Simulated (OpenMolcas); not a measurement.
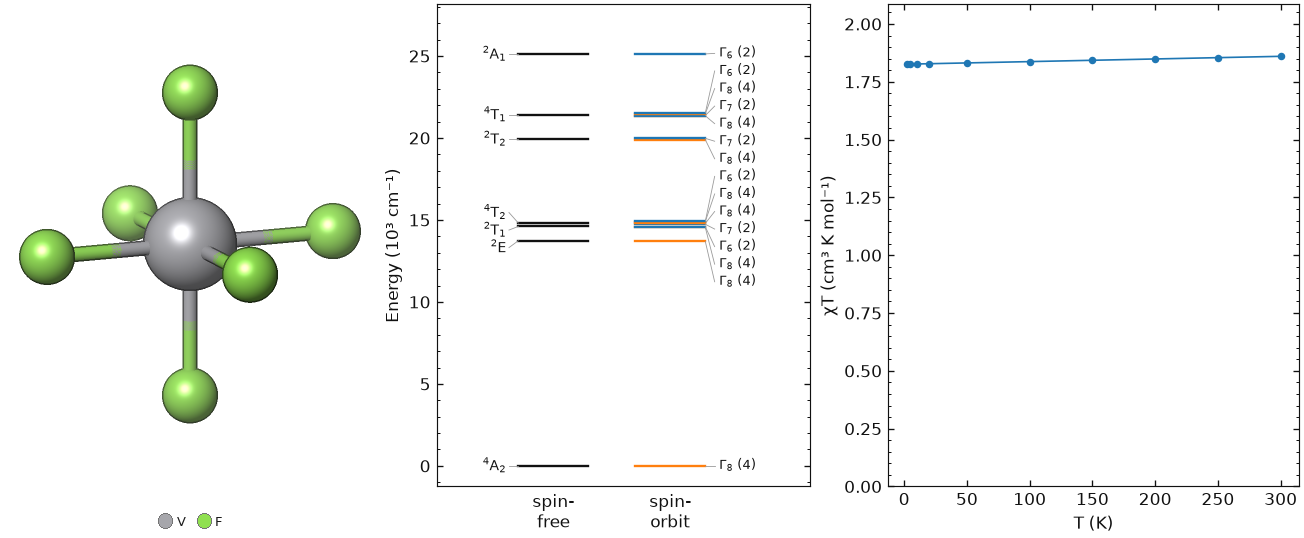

V²⁺ (3d³) as a dopant in NaF, a cluster with its 6 nearest F⁻ at 2.032 Å (octahedron) embedded in model potentials and point charges; the geometry was set, not optimised, and its levels and susceptibility. Labels give the representation in O, Td, D4 or D3 as the site allows (double group for half-integer spin) where it could be assigned and, in brackets, the degeneracy; spin-free states, where drawn, share the zero of the spin-orbit levels. Computed with OpenMolcas: state-averaged SS-CASPT2, IPEA shift 0.25, imaginary shift 0.1 hartree, closed shells 3s 3p correlated, active space 3 electrons in the shell 3d, basis ANO-RCC-VDZP on all atoms, DKH2 scalar Hamiltonian, spin-orbit coupling by RASSI with atomic mean-field integrals. Powder susceptibility by Van Vleck's formula.

Q: Give the ground level, the first gap and the ligand-field bands.

A: The ground level is Γ₈, 4-fold degenerate, 100 % from states of spin multiplicity 4. The next level lies at 13,700 cm⁻¹ (Γ₈). The lowest spin-free state is ⁴A₂, from the free-ion F term; of the same spin there follow at 14,800 cm⁻¹ (⁴T₂) and 21,400 cm⁻¹ (⁴T₁) above it. χT is 1.83 cm³ K mol⁻¹ at 2 K and 1.86 at 300 K, an effective moment of 3.86 μB.

Note: the geometry is set by hand, with no relaxation and no charge compensation.

Timing: the OpenMolcas run behind this (19 atoms in its input) needed 2.1 min of wall time on one thread of Arm Neoverse V2. Command: `OMP_NUM_THREADS=1 MOLCAS_MEM=2457 MOLCAS_PROJECT=a pymolcas a.inp > a.log`. The host was shared with other jobs, which can slow a run.
